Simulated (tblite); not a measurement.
# C6H10Si (charge +1): geometry relaxation (part 1 of 2)

C6H10Si, charge +1, multiplicity 2, computed with GFN2-xTB geometry optimisation, gas phase (tblite 0.8.0).

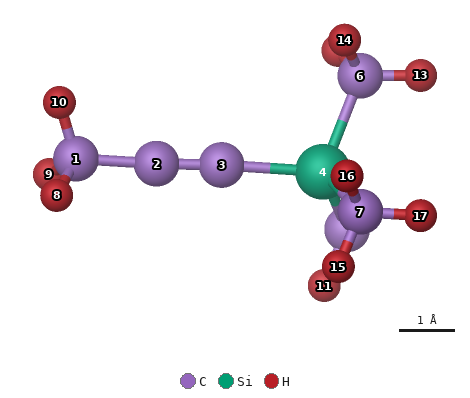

*The structure as given in the input (ball-and-stick view, seen at a tilt; atoms are numbered from 1 in the order of the input).*

Bond lengths as drawn: C–C 1.19 to 1.48 Å, C–H 1.09 to 1.12 Å and C–Si 1.86 to 1.90 Å.

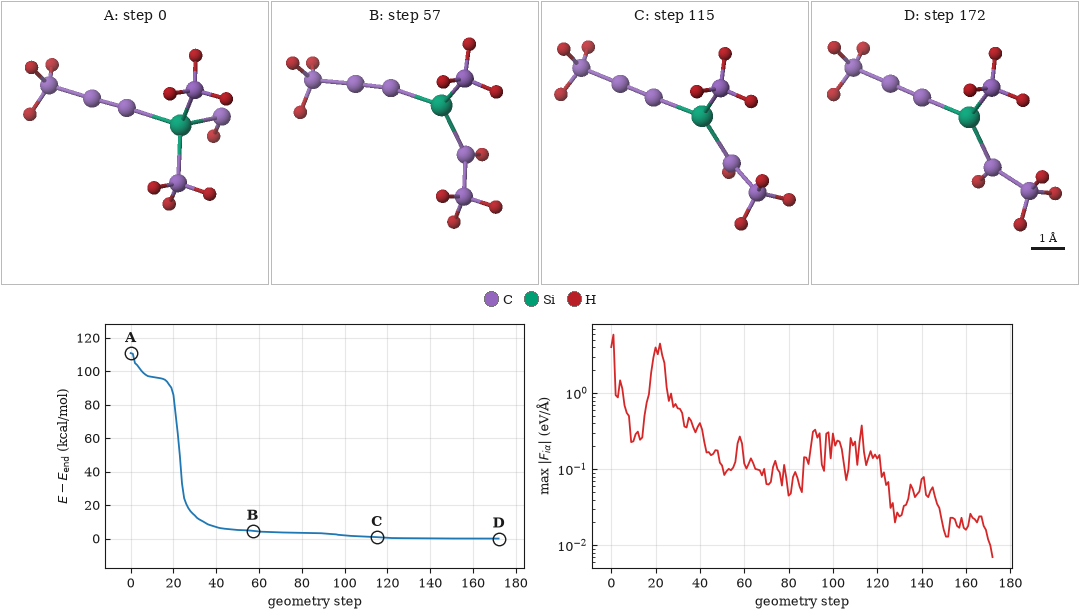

*Frames of the relaxation (ball-and-stick view, seen at a tilt) above the curves, on which the letters mark them (steps are counted from 0).*

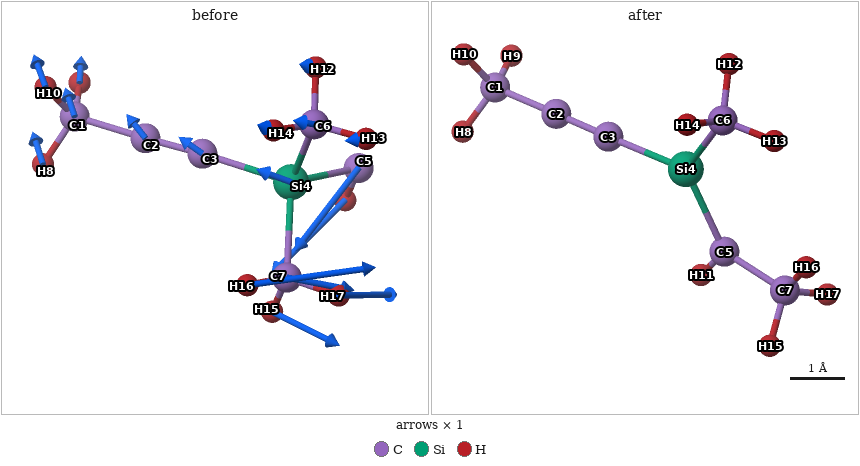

*Before (left) and after (right) the relaxation, at one scale (ball-and-stick view, seen at a tilt). The blue arrows give the displacements, at true length.*

The largest move after the best rigid fit is that of H16, 2.46 Å. By element the largest moves are H 2.46 Å, C 2.20 Å, Si 0.75 Å. Among the contacts that change: C5–C7 3.081 → 1.465 Å, Si4–C7 1.870 → 2.949 Å, C1–C2 1.478 → 1.426 Å, C3–Si4 1.861 → 1.812 Å. New bonds form: C5–C7 (3.08 → 1.47 Å). Bonds break: Si4–C7 (1.87 → 2.95 Å). Among the angles that change: C5–Si4–C6 109.1° → 123.2°, C3–Si4–C6 107.8° → 121.2°, Si4–C5–H11 110.4° → 118.2°. The energy falls by 110.8 kcal/mol in 172 geometry steps. Largest force component: 4 eV/Å at the start, 0.007 eV/Å at the end. (Atoms are counted from 1 in the order of the input.)

The input that produced these results follows, with the program's output.

Input file:
```
{"job": {"kind": "relax", "xc": "GFN2-xTB", "basis": "xTB"}, "charge": 1, "multiplicity": 2}
C      3.694500    -0.023700    -0.157400
C      2.216700    -0.009400    -0.115000
C      1.026000    -0.025300    -0.038800
Si    -0.834000     0.016000     0.013800
C     -1.509800    -0.945500    -1.433500
C     -1.388100    -0.819100     1.627200
C     -1.414500     1.793100    -0.024400
H      4.069800     0.950500    -0.532700
H      4.057900    -0.823400    -0.814600
H      4.107400    -0.178900     0.851000
H     -1.170800    -0.492400    -2.394600
H     -1.035200    -1.866600     1.683400
H     -2.487100    -0.818100     1.733300
H     -0.963100    -0.284400     2.499200
H     -1.081000     2.303200    -0.932900
H     -1.027800     2.354700     0.866300
H     -2.513900     1.844300     0.019800
```

The first line tells a small driver script what to run in tblite; the rest is the geometry in Å.

Launch command:
```bash
OMP_NUM_THREADS=1 python <driver script> task.json out
```

What the program printed:
```
step      E/eV     max force
  0    -515.61421    4.054
  1    -515.62911    5.902
  2    -515.87019    1.002
  3    -515.92127    0.939
  4    -515.99593    1.475
  5    -516.06984    1.153
  6    -516.12881    0.807
  7    -516.17366    0.745
  8    -516.20762    0.512
  9    -516.21981    0.249
 10    -516.22885    0.274
 11    -516.23800    0.366
 12    -516.24723    0.372
 13    -516.25604    0.331
 14    -516.26573    0.326
 15    -516.27918    0.507
 16    -516.30299    0.774
 17    -516.35249    1.056
 18    -516.43376    2.403
 19    -516.50856    4.072
 20    -516.69760    5.016
 21    -517.18949    3.327
 22    -517.69004    4.568
 23    -518.27721    3.223
 24    -518.99494    2.660
 25    -519.37502    1.298
 26    -519.52584    0.821
 27    -519.63563    1.044
 28    -519.71466    0.681
 29    -519.77259    0.724
 30    -519.82284    0.725
 31    -519.88330    0.738
 32    -519.92241    0.714
 33    -519.95246    0.492
 34    -519.98276    0.402
 35    -520.01736    0.493
 36    -520.04958    0.441
 37    -520.06980    0.445
 38    -520.08576    0.398
 39    -520.10438    0.367
 40    -520.12287    0.409
 41    -520.13877    0.410
 42    -520.15108    0.272
 43    -520.15990    0.170
 44    -520.16655    0.179
 45    -520.17226    0.179
 46    -520.17778    0.175
 47    -520.18429    0.198
 48    -520.19106    0.198
 49    -520.19586    0.139
 50    -520.19838    0.122
 51    -520.19999    0.097
 52    -520.20184    0.117
 53    -520.20423    0.132
 54    -520.20696    0.114
 55    -520.21004    0.140
 56    -520.21421    0.179
 57    -520.22046    0.219
 58    -520.22842    0.275
 59    -520.23532    0.236
 60    -520.24014    0.156
 61    -520.24306    0.140
 62    -520.24532    0.133
 63    -520.24836    0.141
 64    -520.25122    0.126
 65    -520.25349    0.119
 66    -520.25527    0.108
 67    -520.25729    0.121
 68    -520.25958    0.102
 69    -520.26129    0.103
 70    -520.26230    0.076
 71    -520.26312    0.067
 72    -520.26408    0.088
 73    -520.26564    0.110
 74    -520.26759    0.134
 75    -520.26942    0.108
 76    -520.27074    0.100
 77    -520.27167    0.073
 78    -520.27247    0.120
 79    -520.27326    0.081
 80    -520.27389    0.051
 81    -520.27434    0.060
 82    -520.27479    0.080
 83    -520.27539    0.092
 84    -520.27620    0.078
 85    -520.27723    0.069
 86    -520.27827    0.064
 87    -520.27938    0.154
 88    -520.28062    0.151
 89    -520.28293    0.121
 90    -520.28646    0.214
 91    -520.29149    0.334
 92    -520.29687    0.357
 93    -520.30043    0.289
 94    -520.30353    0.362
 95    -520.30841    0.142
 96    -520.31187    0.107
 97    -520.32348    0.301
 98    -520.32835    0.321
 99    -520.33417    0.150
100    -520.33551    0.325
101    -520.34102    0.206
102    -520.34536    0.241
103    -520.35222    0.237
104    -520.35460    0.202
105    -520.35647    0.133
106    -520.35790    0.082
107    -520.36058    0.121
108    -520.36344    0.263
109    -520.36707    0.224
110    -520.37090    0.266
111    -520.37375    0.118
112    -520.37536    0.231
113    -520.37516    0.377
114    -520.38073    0.217
115    -520.38355    0.134
116    -520.38721    0.164
117    -520.39158    0.194
118    -520.39425    0.157
119    -520.39768    0.174
120    -520.40184    0.156
121    -520.40565    0.157
122    -520.40727    0.092
123    -520.40841    0.105
124    -520.40910    0.064
125    -520.40969    0.069
126    -520.41033    0.036
127    -520.41061    0.049
128    -520.41075    0.028
129    -520.41089    0.035
130    -520.41107    0.032
131    -520.41125    0.029
132    -520.41146    0.035
133    -520.41172    0.044
134    -520.41210    0.046
135    -520.41266    0.068
136    -520.41335    0.060
137    -520.41404    0.054
138    -520.41462    0.056
139    -520.41521    0.066
140    -520.41583    0.077
141    -520.41653    0.081
142    -520.41711    0.062
143    -520.41765    0.051
144    -520.41816    0.061
145    -520.41861    0.061
146    -520.41894    0.045
147    -520.41914    0.040
148    -520.41926    0.034
149    -520.41934    0.032
150    -520.41939    0.020
151    -520.41943    0.013
152    -520.41946    0.014
153    -520.41950    0.023
154    -520.41956    0.026
155    -520.41964    0.028
156    -520.41970    0.020
157    -520.41976    0.018
158    -520.41980    0.023
159    -520.41984    0.019
160    -520.41988    0.023
161    -520.41996    0.022
162    -520.42006    0.027
163    -520.42018    0.024
164    -520.42027    0.023
165    -520.42035    0.023
166    -520.42044    0.027
167    -520.42053    0.025
168    -520.42062    0.018
169    -520.42068    0.018
170    -520.42073    0.015
171    -520.42076    0.013
172    -520.42078    0.008
```

Trajectory as extended XYZ (Å, eV, eV/Å), 13 of the 173 frames kept, from step=0 to step=172:
```
17
Properties=species:S:1:pos:R:3:forces:R:3 step=0 energy=-515.61421
C     3.6945   -0.0237   -0.1574   -1.0780   0.5560   0.1860
C     2.2167   -0.0094   -0.1150    4.0310  -0.2700  -0.3310
C     1.0260   -0.0253   -0.0388   -2.4520   0.0320  -0.1380
Si   -0.8340    0.0160    0.0138    0.6170  -1.3760   0.9150
C    -1.5098   -0.9455   -1.4335    0.6180   1.1720  -0.6940
C    -1.3881   -0.8191    1.6272   -0.0700  -0.2250   0.7970
C    -1.4145    1.7931   -0.0244   -0.7630   1.8150   0.3080
H     4.0698    0.9505   -0.5327   -0.2790  -0.5150   0.1450
H     4.0579   -0.8234   -0.8146   -0.2690   0.1490   0.1320
H     4.1074   -0.1789    0.8510   -0.2340  -0.0090  -0.2970
H    -1.1708   -0.4924   -2.3946   -0.3710  -0.7620   0.2100
H    -1.0352   -1.8666    1.6834   -0.2110   0.6050  -0.0890
H    -2.4871   -0.8181    1.7333    0.5460  -0.0010  -0.1000
H    -0.9631   -0.2844    2.4992   -0.2750  -0.3270  -0.4400
H    -1.0810    2.3032   -0.9329   -0.0630  -0.1250   0.2290
H    -1.0278    2.3547    0.8663   -0.1940  -0.6860  -0.7670
H    -2.5139    1.8443    0.0198    0.4460  -0.0330  -0.0660
17
Properties=species:S:1:pos:R:3:forces:R:3 step=14 energy=-516.26573
C     3.7020   -0.0220   -0.1699    0.1450   0.0880   0.0440
C     2.2799   -0.0237   -0.1456    0.0100  -0.1530  -0.0450
C     1.0694   -0.0096   -0.0454    0.2210  -0.0210   0.0180
Si   -0.7523   -0.0572    0.1259   -0.0120  -0.0330  -0.0520
C    -1.5006   -0.5121   -1.4707    0.0320   0.0520   0.0830
C    -1.3953   -0.8373    1.7154   -0.0650  -0.0630   0.1240
C    -1.4578    1.7842   -0.0775   -0.0510  -0.1050  -0.0920
H     4.0705    0.9356   -0.5271    0.0300   0.1170  -0.1140
H     4.0925   -0.8174   -0.8078   -0.1430  -0.0080  -0.0200
H     4.0968   -0.1781    0.8326   -0.0070  -0.0680   0.1170
H    -1.2147   -0.5882   -2.5168   -0.0730   0.2610   0.1810
H    -1.0721   -1.8707    1.7700    0.0050  -0.1080  -0.0400
H    -2.4776   -0.8192    1.7647   -0.1310  -0.0010  -0.0470
H    -1.0154   -0.3374    2.6002    0.0770   0.1390   0.0250
H    -1.1067    2.2749   -0.9752   -0.0150  -0.0100   0.0560
H    -1.0328    2.2582    0.8076   -0.0500  -0.0650  -0.2050
H    -2.5387    1.7952   -0.0307    0.0260  -0.0230  -0.0340
17
Properties=species:S:1:pos:R:3:forces:R:3 step=29 energy=-519.77259
C     3.8684   -0.0218   -0.1991    0.2150   0.1770   0.0860
C     2.4577   -0.0693   -0.0869    0.0090  -0.3190   0.0110
C     1.2749   -0.2201    0.1272   -0.1050  -0.3520   0.1030
Si   -0.4998   -0.5561    0.2516   -0.1950  -0.0250   0.3680
C    -1.3241    0.3245   -1.1118   -0.0610  -0.0110   0.7210
C    -1.4267   -0.9585    1.8680    0.0570  -0.1010  -0.1890
C    -1.6668    1.6546   -0.5563   -0.1290  -0.1680  -0.3150
H     4.1918    0.9490   -0.5699    0.0710  -0.0060  -0.1010
H     4.2244   -0.8154   -0.8633   -0.0410   0.1630   0.1170
H     4.2637   -0.1599    0.8079    0.2490  -0.0670  -0.0570
H    -1.5083    0.0993   -2.1319   -0.1470  -0.1510  -0.4390
H    -1.2458   -2.0122    2.1112   -0.1630   0.2050   0.1640
H    -2.5165   -0.8039    1.7577    0.4860  -0.1260   0.0050
H    -1.0890   -0.3453    2.7198   -0.0300  -0.2660  -0.3920
H    -1.3840    2.3939   -1.3025   -0.1550   0.3190   0.2050
H    -1.1297    1.7801    0.3834   -0.2170   0.5760  -0.1260
H    -2.7431    1.7363   -0.3550    0.1560   0.1520  -0.1590
17
Properties=species:S:1:pos:R:3:forces:R:3 step=43 energy=-520.15990
C     3.9325   -0.0489   -0.1594    0.0890  -0.0140  -0.0200
C     2.5417   -0.3010    0.0318    0.0590  -0.0850  -0.0160
C     1.3673   -0.5809    0.1778    0.1060   0.0540  -0.0200
Si   -0.4425   -0.5669    0.2896   -0.0480   0.1540   0.0240
C    -1.3431    0.4373   -0.9430   -0.0310  -0.0150  -0.1660
C    -1.3824   -1.0493    1.8425    0.0200  -0.0200   0.0540
C    -1.7741    1.8091   -0.6193   -0.0990   0.0070  -0.0720
H     4.0760    0.9575   -0.5645   -0.0400  -0.1280   0.0340
H     4.3302   -0.7781   -0.8720    0.0040   0.0940   0.0810
H     4.4884   -0.1300    0.7790   -0.1280  -0.0270  -0.0890
H    -1.5742    0.0947   -1.9466    0.0720   0.0310   0.1360
H    -1.2372   -2.0827    2.1474    0.0570  -0.0400   0.0020
H    -2.4566   -0.8867    1.7202    0.0910  -0.0030   0.0380
H    -1.0263   -0.4145    2.6537   -0.0980  -0.0730   0.1050
H    -1.5198    2.4701   -1.4497    0.0170   0.0930   0.0470
H    -1.3681    2.1948    0.3139    0.0250  -0.0540  -0.1030
H    -2.8648    1.8507   -0.5514   -0.0970   0.0260  -0.0340
```

The GFN2-xTB geometry optimisation behind this (17 atoms in its input) took 1.1 s (wall time) on one thread of Arm Neoverse V2. The host was shared with other jobs.
